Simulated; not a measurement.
Si₁₀H₄F: molecular dynamics (part 1 of 5)

System: Si₁₀H₄F (slab, 30 atoms in the cell).
Method: DFT LDA, scalar-relativistic, plane waves, PAW, PAW set soft_1, no spin polarisation.

The input holds or restrains some coordinates. It belongs to a series of runs on one base structure; here: dynamics from the start.

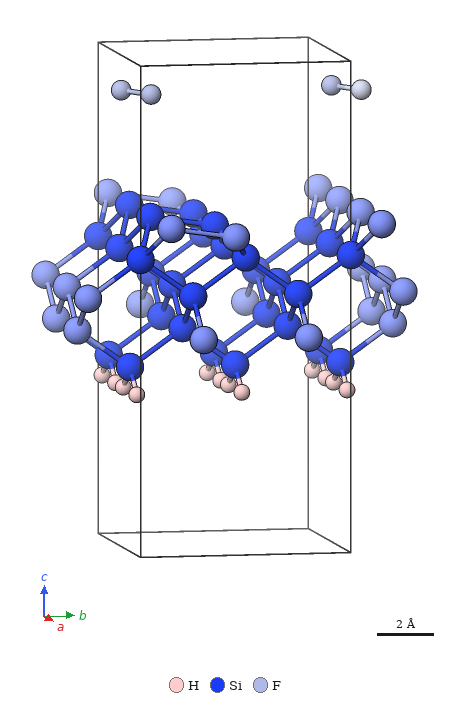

Figure 1. The starting structure (ball-and-stick view of the cell of the calculation, with the vacuum cut short, seen slightly off an axis; neighbours outside the cell are drawn fainter). An atom can appear more than once, as a periodic image.

**Results in brief**

| quantity | value |
| --- | --- |
| outcome | finished |
| mean temperature over the second half | 4631 K |
| trajectory | 350 steps, 175 fs |
| ensemble | nve |
| time step | 0.5 fs |
| electrons treated | 102 |
| potential energy (free energy of the electrons) (last step) | −13863.6441 eV |
| Fermi energy (last step) | −1.035 eV |
| largest force (length of the vector) (last step), held atoms and coordinates included | 5.933 eV/Å |
| hardware | 1 thread of Intel Xeon (Emerald Rapids), 192 GiB of memory available, shared host |
| wall time | 17 min |
| peak memory | 0.77 GiB |

**Notes**

Warnings of the run: the PAW datasets were made with another functional. The input asks for low accuracy. The k-point mesh may be coarse for a cell of this size, so the results may not be converged. So short a trajectory is not equilibrated.

**The input**
```yaml
accuracy: low
crystal:
  lattice:
    - [7.67918, 0.0, 0.0]
    - [0.0, 7.67918, 0.0]
    - [0.0, 0.0, 20.2555]
  atoms:
    - { symbol: H, position: [0.409392, 0.0, 0.0493693] }
    - { symbol: H, position: [0.090608, 0.0, 0.0493693] }
    - { symbol: H, position: [0.909392, 0.0, 0.0493693] }
    - { symbol: H, position: [0.590608, 0.0, 0.0493693] }
    - { symbol: H, position: [0.409392, 0.5, 0.0493693] }
    - { symbol: H, position: [0.090608, 0.5, 0.0493693] }
    - { symbol: H, position: [0.909392, 0.5, 0.0493693] }
    - { symbol: H, position: [0.590608, 0.5, 0.0493693] }
    - { symbol: Si, position: [0.25, 0.0, 0.0920984] }
    - { symbol: Si, position: [0.75, 0.0, 0.0920984] }
    - { symbol: Si, position: [0.25, 0.5, 0.0920984] }
    - { symbol: Si, position: [0.75, 0.5, 0.0920984] }
    - { symbol: Si, position: [0.25, 0.25, 0.1591173] }
    - { symbol: Si, position: [0.75, 0.25, 0.1591173] }
    - { symbol: Si, position: [0.25, 0.75, 0.1591173] }
    - { symbol: Si, position: [0.75, 0.75, 0.1591173] }
    - { symbol: Si, position: [0.0, 0.25, 0.2261361] }
    - { symbol: Si, position: [0.5, 0.25, 0.2261361] }
    - { symbol: Si, position: [0.0, 0.75, 0.2261361] }
    - { symbol: Si, position: [0.5, 0.75, 0.2261361] }
    - { symbol: Si, position: [0.0, 0.0, 0.2931549] }
    - { symbol: Si, position: [0.5, 0.0, 0.2931549] }
    - { symbol: Si, position: [0.0, 0.5, 0.2931549] }
    - { symbol: Si, position: [0.5, 0.5, 0.2931549] }
    - { symbol: Si, position: [0.25, 0.0969069, 0.358199] }
    - { symbol: Si, position: [0.75, 0.0969069, 0.358199] }
    - { symbol: Si, position: [0.25, 0.4030931, 0.3404261] }
    - { symbol: Si, position: [0.75, 0.4030931, 0.3404261] }
    - { symbol: F, position: [0.7403675, 0.1024038, 0.5755682] }
    - { symbol: F, position: [0.5938367, -0.0103903, 0.5780366] }
basis:
  ecutwfc: 420.0
kpoints:
  mp_grid: { grid: [1, 1, 1] }
hamiltonian:
  xc: lda
  pseudopotentials: { kind: paw, paw: { folder: soft_1 } }
scf:
  occupations: { method: fermi_dirac, width: 0.02 }
  lower_state_search: "off"
md:
  timestep: 0.5
  n_steps: 350
  ensemble: nve
  initial_velocities: zero
  seed: 263474
  initial_site_velocities:
    - { site: 28, velocity: [0.045808, 0.0, -0.054592] }
    - { site: 29, velocity: [0.045808, 0.0, -0.054592] }
  constraints: [{ sites: [0, 1, 2, 3, 4, 5, 6, 7, 8, 9, 10, 11] }]
```

Launched with:
```bash
dft run input.yaml --threads 1 --pin off --max-ram 3072MiB --backend cpu --events-out ev --progress --plain --runs-dir out
```

**What the program printed**
```
Warning: md: disabling space-group detection — thermal motion breaks the input geometry's symmetry, so no spatial operation reduces the k-mesh or symmetrises the density; time reversal is kept, so that k and −k are solved as one point where they differ and the mesh holds both, and exact exchange and, on two spinor components, a DFT+U term hold to it where the run has them: on two components no moment then forms, and a state that bears one, which a typed moment (crystal.atoms[].spin; refused beside efield: under a hybrid functional) reaches, can lie lower, under hf by electronvolts; crystal.symmetry.detect: false (a key that needs symmetry detection or time reversal refuses this as the deck is read) with time_reversal: false beside it drops time reversal too
Warning: [file] the record states the generating functional pbe (its physics header spells it `PBE`), which answers neither for hamiltonian.xc's functional nor for the lda family's — results may be inconsistent (PPs are generated against a specific XC)
Warning: [file] the record states the generating functional pbe (its physics header spells it `PBE`), which answers neither for hamiltonian.xc's functional nor for the lda family's — results may be inconsistent (PPs are generated against a specific XC)
Warning: [file] the record states the generating functional pbe (its physics header spells it `PBE`), which answers neither for hamiltonian.xc's functional nor for the lda family's — results may be inconsistent (PPs are generated against a specific XC)
Engine: dft, x86_64-unknown-linux-gnu
Pseudopotentials: kind: paw
Pseudopotential: H, paw, valence charge 1, recommended cutoff 420 eV (normal), [file]
Pseudopotential: Si, paw, valence charge 4, recommended cutoff 420 eV (normal), [file]
Pseudopotential: F, paw, valence charge 7, recommended cutoff 420 eV (normal), [file]
Functional definition: SPW92
  exchange = slater_x
  correlation = pw_c
Crystal: 30 atoms, lattice volume = 1194.463 Å³
Basis set: ecut = 420 eV, 23343 PW (Γ)
Bands: 81, of which v1, the nominal top of the filled ones, is band 51 counted from 1 (50 counted from 0)
Symmetry: 1 space group operations
k-points: 1
Non-local potential: H, projectors of the file, l = 0: 2, l = 1: 1
Non-local potential: Si, projectors of the file, l = 0: 2, l = 1: 2, l = 2: 1
Non-local potential: F, projectors of the file, l = 0: 2, l = 1: 2, l = 2: 1
PAW form: soft (Blöchl's): semilocal exchange-correlation on the pseudo side does not see the compensation charge
PAW frozen core: Si, regenerated for the run's functional, and the local potential with it (the file was generated under x = pbe(κ = 0.804, μ = 0.2195149727645171), c = pbe(β = 0.06672455060314922))
PAW frozen core: F, regenerated for the run's functional, and the local potential with it (the file was generated under x = pbe(κ = 0.804, μ = 0.2195149727645171), c = pbe(β = 0.06672455060314922))
PAW one-centre angular grid: H, 110 points (default); XC on 64 Gauss nodes
PAW one-centre angular grid: Si, 110 points (default); XC on 64 Gauss nodes
PAW one-centre angular grid: F, 110 points (default); XC on 64 Gauss nodes
Initial wavefunctions: pseudopotential atomic-orbital guess
Functional: x = slater, c = lda
SCF iter   1: F=—  HF=-13870.897975 eV  |F-HF|=—  |Δ(HF+E_count)|=         —  Δρ=4.62e-2  dr2=2.36e1  ethr=3.10e-3  ⟨swp⟩=9.0  Hψ=504  notcnv=0  defer=2
preconditioner: auto → Resta (q_TF=auto, 1.810 Å⁻¹)  ε∞=2.7  [insulator: Δε(μ)=0.350 eV  Ē_g=8.118 eV  σ=0.020 eV  W_gap=1.00  n_scr=110 (ndim 8)  ℏωp=10.6 eV  f_vac=0.487  D(μ)=0.03/eV (n_scr^D=0)  ε∞_Penn≈2.7  vacuum switching on, ρ_ref=4.8e-3 e/Å³]
SCF iter   2: F=—  HF=-13865.472860 eV  |F-HF|=—  |Δ(HF+E_count)|=    5.43e0  Δρ=4.59e-2  dr2=4.65e1  ethr=3.10e-3  ⟨swp⟩=3.0  Hψ=154  notcnv=0  defer=25
preconditioner: auto → LDOS  [metal: Δε(μ)=0.022 eV  Ē_g=7.973 eV  σ=0.020 eV  W_gap=0.27  n_scr=110 (ndim 8)  ℏωp=10.6 eV  f_vac=0.494  D(μ)=47.27/eV (n_scr^D=404)  β→1.0]
SCF iter   3: F=—  HF=-13864.019495 eV  |F-HF|=—  |Δ(HF+E_count)|=    1.45e0  Δρ=1.75e-2  dr2=3.44e0  ethr=3.10e-3  ⟨swp⟩=3.0  Hψ=155  notcnv=0  defer=24
SCF iter   4: F=—  HF=-13863.840539 eV  |F-HF|=—  |Δ(HF+E_count)|=   1.79e-1  Δρ=8.48e-3  dr2=1.09e0  ethr=3.10e-3  ⟨swp⟩=2.0  Hψ=122  notcnv=0  defer=24
SCF iter   5: F=—  HF=-13863.644989 eV  |F-HF|=—  |Δ(HF+E_count)|=   1.96e-1  Δρ=6.05e-3  dr2=6.99e-1  ethr=1.07e-3  ⟨swp⟩=2.0  Hψ=64  notcnv=0  defer=24
SCF iter   6: F=—  HF=-13863.470313 eV  |F-HF|=—  |Δ(HF+E_count)|=   1.75e-1  Δρ=5.20e-3  dr2=4.88e-1  ethr=6.86e-4  ⟨swp⟩=2.0  Hψ=139  notcnv=0  defer=23
SCF iter   7: F=—  HF=-13864.195009 eV  |F-HF|=—  |Δ(HF+E_count)|=   7.25e-1  Δρ=4.82e-2  dr2=4.01e1  ethr=4.79e-4  ⟨swp⟩=2.0  Hψ=108  notcnv=0  defer=23  recentre
SCF iter   8: F=—  HF=-13863.474349 eV  |F-HF|=—  |Δ(HF+E_count)|=   7.21e-1  Δρ=4.53e-3  dr2=3.89e-1  ethr=4.79e-4  ⟨swp⟩=2.0  Hψ=148  notcnv=0  defer=23
SCF iter   9: F=—  HF=-13863.389997 eV  |F-HF|=—  |Δ(HF+E_count)|=   8.44e-2  Δρ=3.55e-3  dr2=2.36e-1  ethr=3.81e-4  ⟨swp⟩=2.0  Hψ=95  notcnv=0  defer=23
SCF iter  10: F=—  HF=-13863.359083 eV  |F-HF|=—  |Δ(HF+E_count)|=   3.09e-2  Δρ=3.11e-3  dr2=1.77e-1  ethr=2.31e-4  ⟨swp⟩=2.0  Hψ=57  notcnv=0  defer=23
SCF iter  11: F=—  HF=-13863.360460 eV  |F-HF|=—  |Δ(HF+E_count)|=   1.38e-3  Δρ=1.67e-2  dr2=4.87e0  ethr=1.73e-4  ⟨swp⟩=1.0  Hψ=94  notcnv=0  defer=23  recentre
SCF iter  12: F=—  HF=-13863.345131 eV  |F-HF|=—  |Δ(HF+E_count)|=   1.53e-2  Δρ=2.36e-3  dr2=1.00e-1  ethr=1.73e-4  ⟨swp⟩=1.0  Hψ=58  notcnv=0  defer=23
SCF iter  13: F=—  HF=-13863.343569 eV  |F-HF|=—  |Δ(HF+E_count)|=   1.56e-3  Δρ=2.49e-3  dr2=1.08e-1  ethr=9.82e-5  ⟨swp⟩=1.0  Hψ=58  notcnv=0  defer=23
SCF iter  14: F=—  HF=-13863.346667 eV  |F-HF|=—  |Δ(HF+E_count)|=   3.10e-3  Δρ=6.51e-3  dr2=7.40e-1  ethr=9.82e-5  ⟨swp⟩=1.0  Hψ=94  notcnv=0  defer=23  recentre
SCF iter  15: F=—  HF=-13863.343358 eV  |F-HF|=—  |Δ(HF+E_count)|=   3.31e-3  Δρ=2.03e-3  dr2=7.26e-2  ethr=9.82e-5  ⟨swp⟩=1.0  Hψ=58  notcnv=0  defer=23
SCF iter  16: F=—  HF=-13863.343135 eV  |F-HF|=—  |Δ(HF+E_count)|=   2.23e-4  Δρ=1.18e-3  dr2=2.44e-2  ethr=7.12e-5  ⟨swp⟩=1.0  Hψ=58  notcnv=0  defer=23
SCF iter  17: F=—  HF=-13863.342800 eV  |F-HF|=—  |Δ(HF+E_count)|=   3.35e-4  Δρ=2.89e-4  dr2=1.40e-3  ethr=2.39e-5  ⟨swp⟩=1.0  Hψ=58  notcnv=0  defer=23
SCF iter  18: F=—  HF=-13863.342815 eV  |F-HF|=—  |Δ(HF+E_count)|=   1.44e-5  Δρ=4.04e-4  dr2=2.79e-3  ethr=1.37e-6  ⟨swp⟩=1.0  Hψ=58  notcnv=0  defer=23
SCF iter  19: F=—  HF=-13863.342800 eV  |F-HF|=—  |Δ(HF+E_count)|=   1.41e-5  Δρ=4.67e-5  dr2=5.24e-5  ethr=1.37e-6  ⟨swp⟩=1.0  Hψ=58  notcnv=0  defer=23
SCF iter  20: F=—  HF=-13863.342792 eV  |F-HF|=—  |Δ(HF+E_count)|=   8.37e-6  Δρ=4.95e-5  dr2=5.06e-5  ethr=5.14e-8  ⟨swp⟩=1.0  Hψ=58  notcnv=0  defer=23
SCF iter  21: F=—  HF=-13863.342797 eV  |F-HF|=—  |Δ(HF+E_count)|=   5.11e-6  Δρ=4.93e-5  dr2=4.14e-5  ethr=4.96e-8  ⟨swp⟩=1.0  Hψ=58  notcnv=0  defer=23
SCF iter  22: F=—  HF=-13863.342773 eV  |F-HF|=—  |Δ(HF+E_count)|=   2.46e-5  Δρ=4.48e-5  dr2=3.52e-5  ethr=4.06e-8  ⟨swp⟩=1.0  Hψ=58  notcnv=0  defer=23
SCF iter  23: F=—  HF=-13863.342780 eV  |F-HF|=—  |Δ(HF+E_count)|=   7.35e-6  Δρ=1.40e-5  dr2=3.88e-6  ethr=3.45e-8  ⟨swp⟩=1.0  Hψ=58  notcnv=0  defer=23
SCF iter  24: F=—  HF=-13863.342587 eV  |F-HF|=—  |Δ(HF+E_count)|=   1.93e-4  Δρ=4.55e-6  dr2=4.23e-7  ethr=3.80e-9  ⟨swp⟩=1.0  Hψ=58  notcnv=0  defer=23
SCF iter  25: F=—  HF=-13863.342587 eV  |F-HF|=—  |Δ(HF+E_count)|=   8.59e-9  Δρ=2.13e-6  dr2=1.56e-7  ethr=4.14e-10  ⟨swp⟩=2.0  Hψ=59  notcnv=0  defer=23
SCF iter  26: F=—  HF=-13863.342587 eV  |F-HF|=—  |Δ(HF+E_count)|=   2.80e-8  Δρ=1.78e-6  dr2=1.06e-7  ethr=1.53e-10  ⟨swp⟩=2.0  Hψ=76  notcnv=0  defer=23
SCF iter  27: F=—  HF=-13863.342587 eV  |F-HF|=—  |Δ(HF+E_count)|=   2.55e-8  Δρ=1.12e-6  dr2=4.36e-8  ethr=1.04e-10  ⟨swp⟩=2.0  Hψ=59  notcnv=0  defer=23
SCF iter  28: F=-13863.342587 eV  HF=-13863.342587 eV  |F-HF|=1.77e-8  |Δ(HF+E_count)|=  2.11e-10  Δρ=6.05e-7  dr2=1.26e-8  ethr=2.94e-11  ⟨swp⟩=4.0  Hψ=219  notcnv=0
SCF 1 converged in 28 iterations: F = -13863.342587 eV  dr2 = 1.26e-8
[...]
  greatest PAW one-centre occupation: 0.934 electrons in one spin orbital (limit 2), on the F atom at site 28 (counted from 0), in its partial waves of l = 0
md step     0: t =     0.00 fs  T =  4298.0 K  F+E_penalty+E_count = -13863.34258713 eV  E_kin = 10.000112 eV  conserved = -13853.34247465 eV  (28 SCF iters)
Initial density: handed on by an earlier stage of this run
Initial wavefunctions: those handed on with the density
preconditioner: auto → LDOS  [metal: Δε(μ)=0.017 eV  Ē_g=7.744 eV  σ=0.020 eV  W_gap=0.21  n_scr=110 (ndim 8)  ℏωp=10.6 eV  f_vac=0.515  D(μ)=52.06/eV (n_scr^D=454)  β→1.0]
md step     1: t =     0.50 fs  T =  4298.7 K  F+E_penalty+E_count = -13863.34421435 eV  E_kin = 10.001740 eV  conserved = -13853.34247389 eV  (13 SCF iters)
[... from here on the SCF iterations and repeated set-up lines of each step are left out, up to the last step ...]
md step     2: t =     1.00 fs  T =  4299.9 K  F+E_penalty+E_count = -13863.34708427 eV  E_kin = 10.004607 eV  conserved = -13853.34247712 eV  (13 SCF iters)
md step     3: t =     1.50 fs  T =  4301.7 K  F+E_penalty+E_count = -13863.35117891 eV  E_kin = 10.008700 eV  conserved = -13853.34247911 eV  (14 SCF iters)
md step     4: t =     2.00 fs  T =  4304.0 K  F+E_penalty+E_count = -13863.35647885 eV  E_kin = 10.014000 eV  conserved = -13853.34247927 eV  (14 SCF iters)
md step     5: t =     2.50 fs  T =  4306.8 K  F+E_penalty+E_count = -13863.36299328 eV  E_kin = 10.020516 eV  conserved = -13853.34247756 eV  (8 SCF iters)
md step     6: t =     3.00 fs  T =  4310.1 K  F+E_penalty+E_count = -13863.37072975 eV  E_kin = 10.028252 eV  conserved = -13853.34247760 eV  (8 SCF iters)
md step     7: t =     3.50 fs  T =  4314.0 K  F+E_penalty+E_count = -13863.37967296 eV  E_kin = 10.037194 eV  conserved = -13853.34247876 eV  (8 SCF iters)
md step     8: t =     4.00 fs  T =  4318.3 K  F+E_penalty+E_count = -13863.38979240 eV  E_kin = 10.047311 eV  conserved = -13853.34248132 eV  (10 SCF iters)
md step     9: t =     4.50 fs  T =  4323.1 K  F+E_penalty+E_count = -13863.40104365 eV  E_kin = 10.058562 eV  conserved = -13853.34248204 eV  (9 SCF iters)
md step    10: t =     5.00 fs  T =  4328.5 K  F+E_penalty+E_count = -13863.41340267 eV  E_kin = 10.070924 eV  conserved = -13853.34247912 eV  (16 SCF iters)
md step    11: t =     5.50 fs  T =  4334.2 K  F+E_penalty+E_count = -13863.42685474 eV  E_kin = 10.084374 eV  conserved = -13853.34248118 eV  (11 SCF iters)
md step    12: t =     6.00 fs  T =  4340.5 K  F+E_penalty+E_count = -13863.44136028 eV  E_kin = 10.098880 eV  conserved = -13853.34248027 eV  (9 SCF iters)
md step    13: t =     6.50 fs  T =  4347.1 K  F+E_penalty+E_count = -13863.45687342 eV  E_kin = 10.114391 eV  conserved = -13853.34248229 eV  (8 SCF iters)
md step    14: t =     7.00 fs  T =  4354.2 K  F+E_penalty+E_count = -13863.47332669 eV  E_kin = 10.130842 eV  conserved = -13853.34248506 eV  (9 SCF iters)
md step    15: t =     7.50 fs  T =  4361.7 K  F+E_penalty+E_count = -13863.49067300 eV  E_kin = 10.148188 eV  conserved = -13853.34248501 eV  (9 SCF iters)
md step    16: t =     8.00 fs  T =  4369.5 K  F+E_penalty+E_count = -13863.50887888 eV  E_kin = 10.166390 eV  conserved = -13853.34248840 eV  (10 SCF iters)
md step    17: t =     8.50 fs  T =  4377.7 K  F+E_penalty+E_count = -13863.52788761 eV  E_kin = 10.185402 eV  conserved = -13853.34248597 eV  (9 SCF iters)
md step    18: t =     9.00 fs  T =  4386.1 K  F+E_penalty+E_count = -13863.54764845 eV  E_kin = 10.205159 eV  conserved = -13853.34248984 eV  (10 SCF iters)
md step    19: t =     9.50 fs  T =  4394.9 K  F+E_penalty+E_count = -13863.56808725 eV  E_kin = 10.225592 eV  conserved = -13853.34249487 eV  (11 SCF iters)
md step    20: t =    10.00 fs  T =  4404.0 K  F+E_penalty+E_count = -13863.58915180 eV  E_kin = 10.246655 eV  conserved = -13853.34249679 eV  (17 SCF iters)
md step    21: t =    10.50 fs  T =  4413.3 K  F+E_penalty+E_count = -13863.61080744 eV  E_kin = 10.268305 eV  conserved = -13853.34250269 eV  (10 SCF iters)
md step    22: t =    11.00 fs  T =  4422.8 K  F+E_penalty+E_count = -13863.63299284 eV  E_kin = 10.290490 eV  conserved = -13853.34250279 eV  (8 SCF iters)
md step    23: t =    11.50 fs  T =  4432.6 K  F+E_penalty+E_count = -13863.65565995 eV  E_kin = 10.313152 eV  conserved = -13853.34250778 eV  (10 SCF iters)
md step    24: t =    12.00 fs  T =  4442.5 K  F+E_penalty+E_count = -13863.67873664 eV  E_kin = 10.336228 eV  conserved = -13853.34250889 eV  (10 SCF iters)
md step    25: t =    12.50 fs  T =  4452.6 K  F+E_penalty+E_count = -13863.70217334 eV  E_kin = 10.359667 eV  conserved = -13853.34250630 eV  (10 SCF iters)
md step    26: t =    13.00 fs  T =  4462.8 K  F+E_penalty+E_count = -13863.72594321 eV  E_kin = 10.383434 eV  conserved = -13853.34250970 eV  (9 SCF iters)
md step    27: t =    13.50 fs  T =  4473.1 K  F+E_penalty+E_count = -13863.74999324 eV  E_kin = 10.407481 eV  conserved = -13853.34251241 eV  (10 SCF iters)
md step    28: t =    14.00 fs  T =  4483.5 K  F+E_penalty+E_count = -13863.77428246 eV  E_kin = 10.431763 eV  conserved = -13853.34251952 eV  (9 SCF iters)
md step    29: t =    14.50 fs  T =  4494.1 K  F+E_penalty+E_count = -13863.79874951 eV  E_kin = 10.456230 eV  conserved = -13853.34251996 eV  (10 SCF iters)
md step    30: t =    15.00 fs  T =  4504.6 K  F+E_penalty+E_count = -13863.82335099 eV  E_kin = 10.480833 eV  conserved = -13853.34251802 eV  (19 SCF iters)
md step    31: t =    15.50 fs  T =  4515.3 K  F+E_penalty+E_count = -13863.84807031 eV  E_kin = 10.505548 eV  conserved = -13853.34252272 eV  (9 SCF iters)
md step    32: t =    16.00 fs  T =  4525.9 K  F+E_penalty+E_count = -13863.87287101 eV  E_kin = 10.530346 eV  conserved = -13853.34252525 eV  (9 SCF iters)
md step    33: t =    16.50 fs  T =  4536.6 K  F+E_penalty+E_count = -13863.89772408 eV  E_kin = 10.555197 eV  conserved = -13853.34252755 eV  (10 SCF iters)
md step    34: t =    17.00 fs  T =  4547.3 K  F+E_penalty+E_count = -13863.92258606 eV  E_kin = 10.580059 eV  conserved = -13853.34252703 eV  (10 SCF iters)
```
